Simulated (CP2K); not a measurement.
# CH7AlSi2 (SMILES [SiH3][Al]1[CH2][SiH2]1), step by step

Aim: a structure relaxation (GFN2-xTB), then a geometry optimisation, then a band of images between two shapes (GFN2-xTB) of CH7AlSi2. 

The calculation is run with CP2K 2026.2.

2 further runs of the same task are left out: 1 that didn't finish, 1 set aside as unsound or not needed.

## 1. The molecule

The species is CH7AlSi2 (11 atoms), meant as a singlet with charge 0. SMILES: `[SiH3][Al]1[CH2][SiH2]1`. Geometry: a GFN2-xTB relaxation, a rough one for these elements and not checked as a minimum. The run starts from this shape.

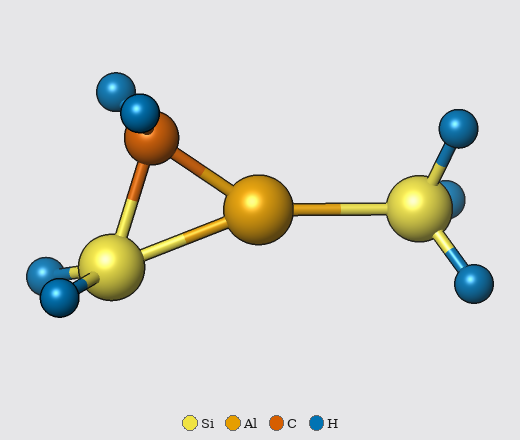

The structure, seen from a chosen angle (silicon yellow, aluminium amber, carbon orange, hydrogen blue).

## 2. A geometry optimisation at GFN2-xTB (run 1)

The input, qs.inp:

```
&GLOBAL
   PROJECT qs
   RUN_TYPE GEO_OPT
   PRINT_LEVEL LOW
&END GLOBAL

&MOTION
   &GEO_OPT
      OPTIMIZER LBFGS
      MAX_ITER 100
      MAX_FORCE 4.5E-04
      RMS_FORCE 3.0E-04
   &END GEO_OPT
   &PRINT
      &TRAJECTORY
         &EACH
            GEO_OPT 1
         &END EACH
      &END TRAJECTORY
      &FORCES ON
         &EACH
            GEO_OPT 1
         &END EACH
      &END FORCES
      &RESTART OFF
      &END RESTART
      &RESTART_HISTORY OFF
      &END RESTART_HISTORY
   &END PRINT
&END MOTION

&FORCE_EVAL
   METHOD QUICKSTEP
   &DFT
      &QS
         METHOD XTB
         EPS_DEFAULT 1.0E-10
         &XTB
            GFN_TYPE TBLITE
            &TBLITE
               METHOD GFN2
            &END TBLITE
            CHECK_ATOMIC_CHARGES F
         &END XTB
      &END QS
      # no periodic images
      &POISSON
         PERIODIC NONE
         POISSON_SOLVER ANALYTIC
      &END POISSON
      # SCF settings
      &SCF
         SCF_GUESS ATOMIC
         EPS_SCF 1.0E-06
         MAX_SCF 150
         ADDED_MOS 2
         &DIAGONALIZATION
            ALGORITHM STANDARD
         &END DIAGONALIZATION
         &MIXING
            METHOD DIRECT_P_MIXING
            ALPHA 0.4
         &END MIXING
         &SMEAR ON
            METHOD FERMI_DIRAC
            ELECTRONIC_TEMPERATURE [K] 300
         &END SMEAR
      &END SCF
      &PRINT
         &MOMENTS
            PERIODIC F
            REFERENCE COM
            MAX_MOMENT 1
         &END MOMENTS
         &MULLIKEN OFF
         &END MULLIKEN
         &HIRSHFELD OFF
         &END HIRSHFELD
      &END PRINT
   &END DFT
   &SUBSYS
      # box in angstrom
      &CELL
         ABC 21.5 22.2 19.6
         PERIODIC NONE
      &END CELL
      &COORD
         Si     9.290780    13.160745     8.829455
         Al    10.564070    11.141275     9.373405
         C     10.956780     9.761665    10.740595
         Si    12.074760     9.320415     9.084375
         H      7.987560    12.914245     8.159555
         H      8.922110    13.855705    10.095155
         H      9.930190    14.216775     8.004165
         H     11.602390     9.994515    11.595835
         H     10.311830     8.938205    11.064765
         H     13.512440     9.145685     9.409775
         H     11.708880     7.983225     8.550095
      &END COORD
   &END SUBSYS
&END FORCE_EVAL
```

The run is started by

```sh
$ OMP_NUM_THREADS=1 cp2k.psmp -i qs.inp -o qs.out
```

The log of the run, shortened:

```text
CP2K| version string:                                       CP2K version 2026.2
[...]
 GLOBAL| Method name                                                        CP2K
[...]
 GLOBAL| Run type                                                        GEO_OPT
[...]
                             - Atoms:                                         11
[...]
                             - Spherical basis functions:                     38
[...]
 Number of electrons:                                                         22
[...]
  *** SCF run converged in    20 steps ***
[...]
 ENERGY| Total FORCE_EVAL ( QS ) energy [hartree]            -10.132248490288507
[...]
 OPT| Step number                                                              1
[...]
 OPT| Total energy [hartree]                                      -10.1322500076
[...]
 ***                    GEOMETRY OPTIMIZATION COMPLETED                      ***
[...]
  *** SCF run converged in     4 steps ***
[...]
  Fermi energy:                                                -0.26116172067342
[...]
 TB_DIPOLE| Moment [Debye]         -0.25076538       1.78513147      -1.92545507
 TB_DIPOLE| Derivative [a.u.]       0.00000000       0.00000000       0.00000000
 ENERGY| Total FORCE_EVAL ( QS ) energy [hartree]            -10.132250007570176
[...]
```

Wall time 0.68 s (1 thread of Arm Neoverse N1, shared host); peak memory 0.14 GiB.

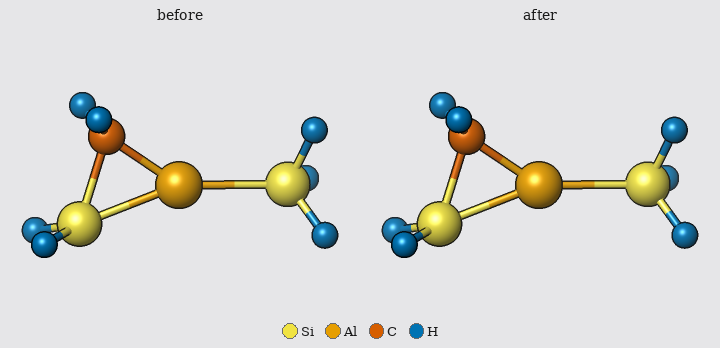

Before and after, at one scale.

After the run. Bond lengths: Si1–Al2 2.448 Å, Al2–C3 1.981 Å, Al2–Si4 2.384 Å, Si1–H5 1.487 Å, Si1–H6 1.490 Å, Si1–H7 1.485 Å, C3–H8 1.097 Å, C3–H9 1.094 Å, Si4–H10 1.485 Å, Si4–H11 1.484 Å. Some angles: Si1–Al2–C3 146.1°, Si1–Al2–Si4 158.9°, C3–Al2–Si4 55.0°, Al2–Si1–H5 114.8°, Al2–Si1–H6 109.0°, Al2–Si1–H7 119.1°, Al2–C3–H8 120.4°, Al2–C3–H9 127.7°, Al2–Si4–H10 132.6°, Al2–Si4–H11 125.1°. A long bond or contact: C3–Si4 2.046 Å.

(Part 1 of 3 ends here.)
